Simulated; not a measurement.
**GaP: single-point calculation**

GaP (slab, 4 atoms in the cell), computed with DFT, PBE, dispersion d3bj, paw_fr, spin-orbit coupling, PAW set soft_1.

The run did not end well. Figures and captions count atoms from 1; the log counts them from 0 in places.

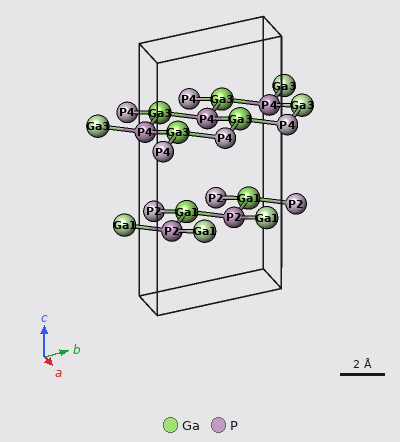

The input geometry (ball-and-stick view of the 1 × 2 repeat of the cell, with the vacuum cut short, seen slightly off an axis; neighbours outside the cell are drawn fainter; atoms are numbered from 1 in the order of the input). An atom can appear more than once, as a periodic image. Near neighbours in the periodic cell (some may lie outside the picture): Ga has 3 P at 2.28 Å; P has 3 Ga at 2.28 Å.

### The input
```yaml
crystal:
  lattice:
    - [3.881207903, 0.0, 0.0]
    - [-1.9406039515, 3.3612246414, 0.0]
    - [0.0, 0.0, 18.2936108563]
  atoms:
    - { symbol: Ga, position: [0.3333333333, 0.6666666667, 0.2676784516] }
    - { symbol: P, position: [0.6666666667, 0.3333333333, 0.2459875218] }
    - { symbol: Ga, position: [0.0, 1.3333333333, 0.519504374] }
    - { symbol: P, position: [0.3333333333, 1.0, 0.4978134443] }
basis:
  ecutwfc: 420
kpoints:
  mp_grid: { grid: [9, 9, 1] }
hamiltonian:
  xc: pbe
  pseudopotentials: { kind: paw_fr, paw: { folder: soft_1 } }
  dispersion: d3bj
scf:
  occupations: { method: gaussian, width: 0.05 }
  convergence: { dr2_threshold: 1.0e-08 }
output:
  forces: true
  eigenvalues: true
efield:
  axis: 3
  dipole_correction: true
  ramp_width: 0.04
magnetization:
  noncollinear: true
  spin_orbit: true
```

Hardware: 1 thread of Arm Neoverse V1, 24 GiB of memory available, shared host.

Command:
```bash
dft run input.yaml --threads 1 --pin off --max-ram 3072MiB --backend cpu --events-out ev --progress --plain --runs-dir out
```

### Log
```
Engine: dft, aarch64-unknown-linux-gnu
Pseudopotentials: kind: paw_fr
Pseudopotential: Ga, paw, valence charge 13, recommended cutoff 420 eV (normal), [file]
Pseudopotential: P, paw, valence charge 5, recommended cutoff 420 eV (normal), [file]
Functional definition: PBE
  parameter kappa = 0.804
  parameter beta = 0.06672455060314922
  exchange = pbe_x(kappa = kappa, mu = beta*pi^2/3)
  correlation = pbe_c(beta = beta)
non-collinear run that drives no moment, with spin-orbit: no starting moment large enough to seed its density (crystal.atoms[].spin), no starting occupations that ask for one, no magnetisation constraint and no magnetic field, so the semilocal B_xc is pinned to zero
Crystal: 4 atoms, lattice volume = 238.651 Å³
Basis set: ecut = 420 eV, 4729 PW (Γ), exchange–correlation on 54×54×250 points (8 copies of the dense FFT grid, shifted against one another)
Bands: 44, of which v1, the nominal top of the filled ones, is band 36 counted from 1 (35 counted from 0)
Symmetry: 1 space group operations + 1 with time reversal
Space group: P1 (ITA 1), of the structure as read, at distance tolerance 6.2e-5 Å
k-points: 41 of 81 (time reversal used)
Projection manifold: j_resolved (fully-relativistic pseudo-atomic orbitals)
Non-local potential: Ga, projectors of the file, resolved by j, l = 0: 2, l = 1: 4, l = 2: 6, l = 3: 2
Non-local potential: P, projectors of the file, resolved by j, l = 0: 2, l = 1: 4, l = 2: 2
PAW form: soft (Blöchl's): semilocal exchange-correlation on the pseudo side does not see the compensation charge
PAW one-centre angular grid: Ga, 590 points (default); XC on 64 Gauss nodes
PAW one-centre angular grid: P, 110 points (default); XC on 64 Gauss nodes
Initial density: superposition of atomic densities (neutral atoms: chi_scale 0, normalization atom)
Initial wavefunctions: pseudopotential atomic-orbital guess
Functional: x = pbe(κ = 0.804, μ = 0.2195149727645171), c = pbe(β = 0.06672455060314922)
SCF iter   1: F=—  HF=-9079.119843 eV  |F-HF|=—  |Δ(HF+E_count)|=         —  Δρ=2.97e-2  dr2=3.35e0  dr2_m=0.00e0 (ungated)  ethr=3.10e-3  |M|=0.00e0 ∫|m|=0.00e0 μB  |m|>n=0.0e0 m-floor=0.0e0 τ_xc=0.0e0  β_m=0.30  p=0.000 e·Å  D=6.55e-8 V/Å  ΔV_dip=-0.00 eV  dr2_dipole=1.69e-1  V_vac-E_F(+/−)=6.04/6.04 eV  ⟨swp⟩=11.5  Hψ=11859  notcnv=0
efield: sawtooth ramp at fractional position 0.8627 (placed from the atoms, in the widest stretch of the axis that holds none; the zero of the levels goes with the place), width 0.0400; the density the first Hamiltonian is built on has a dipole p = 0.000 e·Å; the dipole correction subtracts the counter field D = 6.55e-8 V/Å, which shifts the + side's vacuum level by -0.00 eV against the − side's; the planar-averaged density in the ramp window peaks in size at 6.5e-7 e/Å³
preconditioner: auto → Resta (q_TF=auto, 1.991 Å⁻¹)  ε∞=2.2  [insulator: Δε(μ)=1.866 eV  Ē_g=12.924 eV  σ=0.050 eV  W_gap=1.00  n_scr=28 (ndim 8)  ℏωp=14.4 eV  f_vac=0.502  D(μ)=0.00/eV (n_scr^D=0)  ε∞_Penn≈2.2  vacuum switching on, ρ_ref=1.2e-2 e/Å³]
spin=Noncollinear: Resta preconditioning applied to the charge; magnetization (m_x, m_y, m_z) channels mix plain (no charge-response kernel on spin).
SCF iter   2: F=—  HF=-9078.395995 eV  |F-HF|=—  |Δ(HF+E_count)|=   7.24e-1  Δρ=1.86e-2  dr2=9.02e-1  dr2_m=0.00e0 (ungated)  ethr=3.10e-3  |M|=0.00e0 ∫|m|=0.00e0 μB  |m|>n=0.0e0 m-floor=0.0e0 τ_xc=0.0e0  β_m=0.44  p=0.103 e·Å  D=7.78e-2 V/Å  ΔV_dip=-1.42 eV  dr2_dipole=4.18e-3  V_vac-E_F(+/−)=4.74/6.16 eV  ⟨swp⟩=3.2  Hψ=3245  notcnv=0  defer=116
SCF iter   3: F=—  HF=-9078.213452 eV  |F-HF|=—  |Δ(HF+E_count)|=   1.83e-1  Δρ=6.90e-3  dr2=8.88e-2  dr2_m=0.00e0 (ungated)  ethr=2.51e-3  |M|=0.00e0 ∫|m|=0.00e0 μB  |m|>n=0.0e0 m-floor=0.0e0 τ_xc=0.0e0  β_m=0.56  p=0.113 e·Å  D=8.54e-2 V/Å  ΔV_dip=-1.56 eV  dr2_dipole=8.17e-7  V_vac-E_F(+/−)=4.00/5.56 eV  ⟨swp⟩=2.6  Hψ=2506  notcnv=0  defer=116
SCF iter   4: F=—  HF=-9078.212486 eV  |F-HF|=—  |Δ(HF+E_count)|=   9.67e-4  Δρ=1.60e-3  dr2=4.85e-3  dr2_m=0.00e0 (ungated)  ethr=2.47e-4  |M|=0.00e0 ∫|m|=0.00e0 μB  |m|>n=0.0e0 m-floor=0.0e0 τ_xc=0.0e0  β_m=0.64  p=0.113 e·Å  D=8.53e-2 V/Å  ΔV_dip=-1.56 eV  dr2_dipole=4.55e-5  V_vac-E_F(+/−)=3.74/5.31 eV  ⟨swp⟩=3.3  Hψ=2779  notcnv=0  defer=110
SCF iter   5: F=—  HF=-9078.213652 eV  |F-HF|=—  |Δ(HF+E_count)|=   1.17e-3  Δρ=3.49e-4  dr2=4.00e-4  dr2_m=0.00e0 (ungated)  ethr=1.35e-5  |M|=0.00e0 ∫|m|=0.00e0 μB  |m|>n=0.0e0 m-floor=0.0e0 τ_xc=0.0e0  β_m=0.58  p=0.119 e·Å  D=9.00e-2 V/Å  ΔV_dip=-1.65 eV  dr2_dipole=4.52e-5  V_vac-E_F(+/−)=3.65/5.29 eV  ⟨swp⟩=2.4  Hψ=2945  notcnv=0  defer=106
SCF iter   6: F=—  HF=-9078.213641 eV  |F-HF|=—  |Δ(HF+E_count)|=   1.10e-5  Δρ=1.91e-4  dr2=8.00e-5  dr2_m=0.00e0 (ungated)  ethr=1.11e-6  |M|=0.00e0 ∫|m|=0.00e0 μB  |m|>n=0.0e0 m-floor=0.0e0 τ_xc=0.0e0  β_m=0.76  p=0.116 e·Å  D=8.81e-2 V/Å  ΔV_dip=-1.61 eV  dr2_dipole=3.70e-7  V_vac-E_F(+/−)=3.66/5.27 eV  ⟨swp⟩=2.1  Hψ=3133  notcnv=0  defer=106
SCF iter   7: F=—  HF=-9078.213729 eV  |F-HF|=—  |Δ(HF+E_count)|=   8.76e-5  Δρ=6.48e-5  dr2=1.06e-5  dr2_m=0.00e0 (ungated)  ethr=2.22e-7  |M|=0.00e0 ∫|m|=0.00e0 μB  |m|>n=0.0e0 m-floor=0.0e0 τ_xc=0.0e0  β_m=0.67  p=0.116 e·Å  D=8.82e-2 V/Å  ΔV_dip=-1.61 eV  dr2_dipole=3.94e-7  V_vac-E_F(+/−)=3.65/5.27 eV  ⟨swp⟩=2.0  Hψ=3174  notcnv=0  defer=106
SCF iter   8: F=—  HF=-9078.213729 eV  |F-HF|=—  |Δ(HF+E_count)|=   3.57e-7  Δρ=2.48e-5  dr2=1.03e-6  dr2_m=0.00e0 (ungated)  ethr=2.95e-8  |M|=0.00e0 ∫|m|=0.00e0 μB  |m|>n=0.0e0 m-floor=0.0e0 τ_xc=0.0e0  β_m=0.74  p=0.117 e·Å  D=8.83e-2 V/Å  ΔV_dip=-1.62 eV  dr2_dipole=8.42e-10  V_vac-E_F(+/−)=3.65/5.27 eV  ⟨swp⟩=2.0  Hψ=3174  notcnv=0  defer=106
SCF iter   9: F=—  HF=-9078.213717 eV  |F-HF|=—  |Δ(HF+E_count)|=   1.14e-5  Δρ=5.06e-6  dr2=1.03e-7  dr2_m=0.00e0 (ungated)  ethr=2.86e-9  |M|=0.00e0 ∫|m|=0.00e0 μB  |m|>n=0.0e0 m-floor=0.0e0 τ_xc=0.0e0  β_m=0.70  p=0.117 e·Å  D=8.84e-2 V/Å  ΔV_dip=-1.62 eV  dr2_dipole=4.08e-9  V_vac-E_F(+/−)=3.65/5.27 eV  ⟨swp⟩=2.8  Hψ=3515  notcnv=0  defer=106
SCF iter  10: F=—  HF=-9078.213717 eV  |F-HF|=—  |Δ(HF+E_count)|=  6.40e-10  Δρ=1.59e-6  dr2=1.37e-8  dr2_m=0.00e0 (ungated)  ethr=2.86e-10  |M|=0.00e0 ∫|m|=0.00e0 μB  |m|>n=0.0e0 m-floor=0.0e0 τ_xc=0.0e0  β_m=0.66  p=0.117 e·Å  D=8.84e-2 V/Å  ΔV_dip=-1.62 eV  dr2_dipole=4.51e-16  V_vac-E_F(+/−)=3.65/5.27 eV  ⟨swp⟩=2.0  Hψ=3174  notcnv=0  defer=106
```

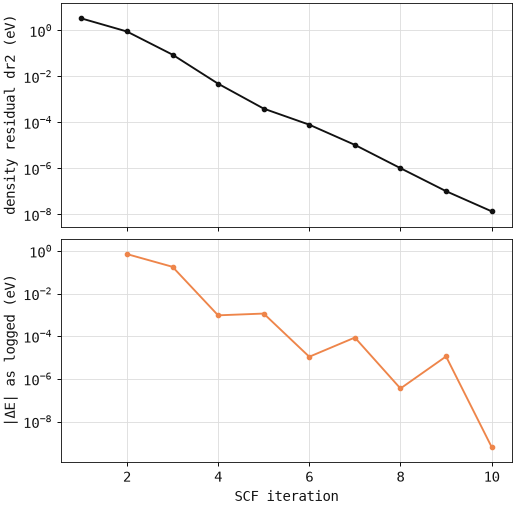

Convergence of the self-consistent field: density residual dr2 and size of the energy change against the SCF iteration. The run ended after 10 iterations.

### What the run reported

- outcome: stopped at the time limit
- wall time: 2.4 min
- peak memory: 1.1 GiB

### Diagnosis

Settings chosen away from the usual ones: scf.convergence.dr2_threshold set to 1e-08; hamiltonian.pseudopotentials set to {"kind": "paw_fr"}; magnetization set to {"noncollinear": true, "spin_orbit": true}. The run was cut off by its time limit, so the output is incomplete.
